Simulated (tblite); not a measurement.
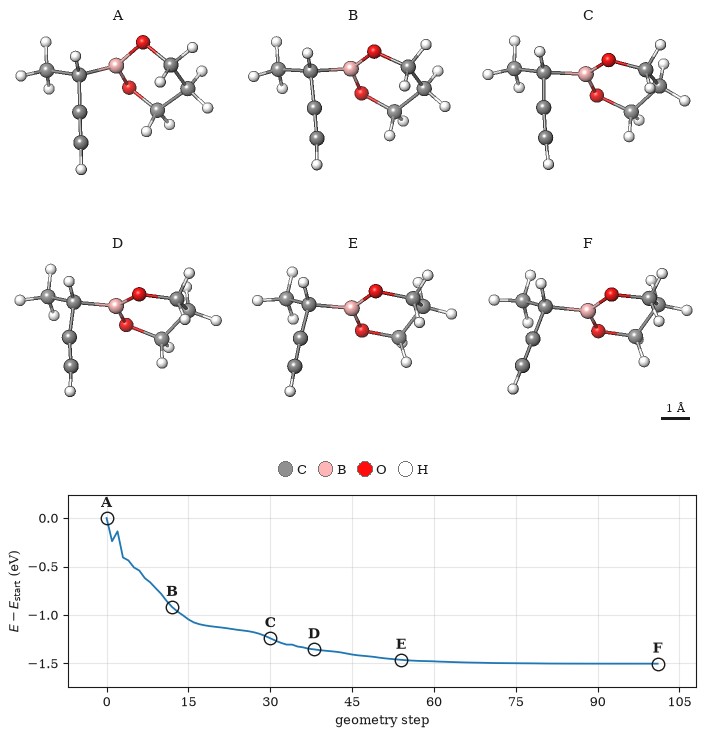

Frames of a relaxation of C7H11BO2, marked on the history of the run. Style: ball-and-stick. Shown at a tilt.

All numbers below come from tblite, GFN2-xTB geometry optimisation, gas phase. 

> Describe the path.

An H atom moves most after the best rigid fit: 1.54 Å. By element the largest moves are H 1.54 Å, O 1.17 Å, C 1.15 Å, B 0.85 Å. Some distances before and after: B–O 1.482 → 1.356 Å, C–C 1.556 → 1.528 Å, C–H 1.116 → 1.089 Å, B–C 1.590 → 1.612 Å. Among the angles between lasting bonds that change: B–O–C 107.5° → 120.0°, B–O–C 107.7° → 120.1°, O–B–O 116.5° → 123.5°. After 101 geometry steps the energy has fallen by 1.502 eV. The run took 0.65 s on 1 thread of Arm Neoverse V2, with other jobs on the host. From step 0 to 12: an O atom moves most (0.46 Å), energy −0.917 eV. From step 12 to 30: O and H atoms move most (0.43 Å), energy −0.323 eV. From step 30 to 38: an H atom moves most (0.42 Å), energy −0.115 eV. From step 38 to 54: an H atom moves most (0.58 Å), energy −0.108 eV. From step 54 to 101: an H atom moves most (0.46 Å), energy −0.039 eV.

```csv
step,"E − E(0), eV"
0,0.0000
1,-0.2391
2,-0.1373
3,-0.4068
4,-0.4372
5,-0.5092
6,-0.5420
7,-0.6197
8,-0.6638
9,-0.7238
10,-0.7821
15,-1.0459
20,-1.1226
24,-1.1533
29,-1.2152
34,-1.3055
39,-1.3623
44,-1.3975
48,-1.4264
53,-1.4580
58,-1.4751
63,-1.4851
67,-1.4912
72,-1.4964
77,-1.4987
82,-1.5012
87,-1.5018
91,-1.5020
96,-1.5021
101,-1.5023
```
